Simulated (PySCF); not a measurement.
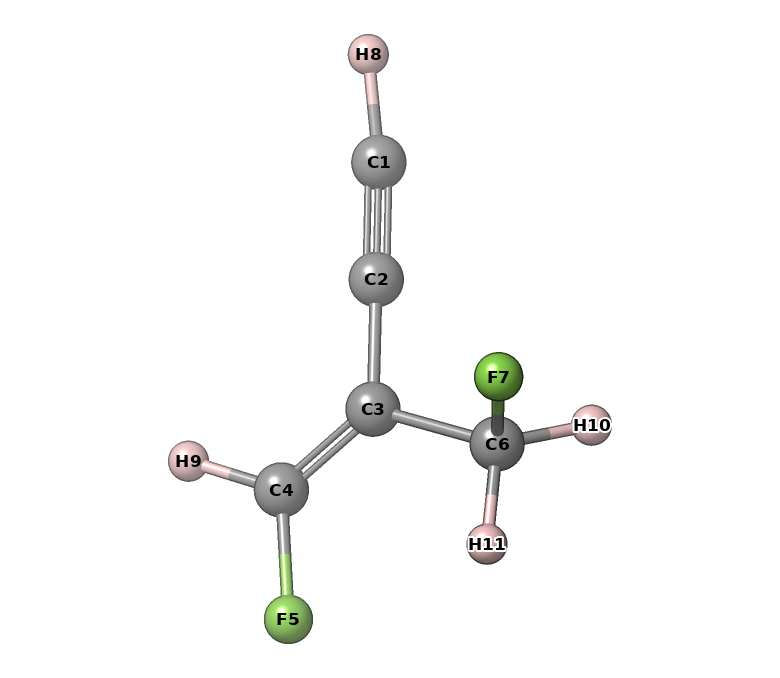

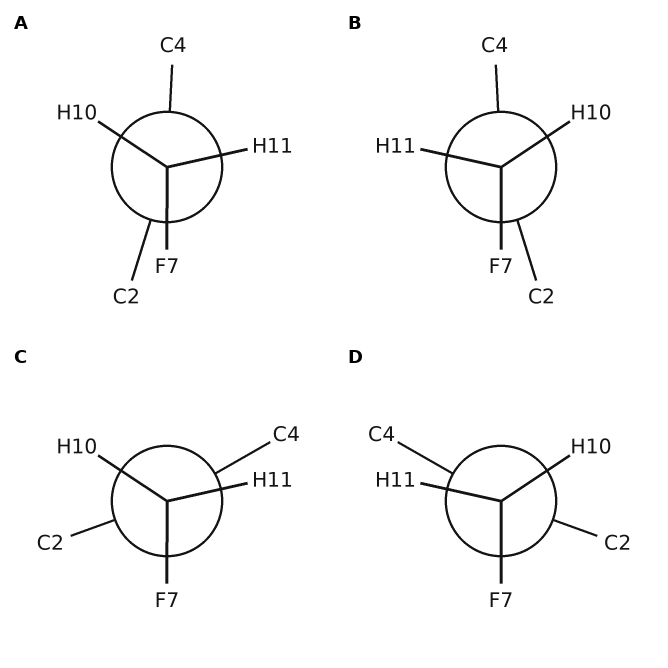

Atoms fade into the background with distance from the viewer. Bonds that would overlap in a projection are set slightly apart. Geometry: a frame of a GFN2-xTB molecular-dynamics simulation, not a minimum.

Which Newman projection shows the view along C6–C3, with C6 in front?

Answer. C. The torsion angle F7–C6–C3–C4 is −117°, anticlinal.

The PBE0/pcSseg-1 NMR shielding run behind this (11 atoms in its input) took 34 s on one thread (processor not recorded).
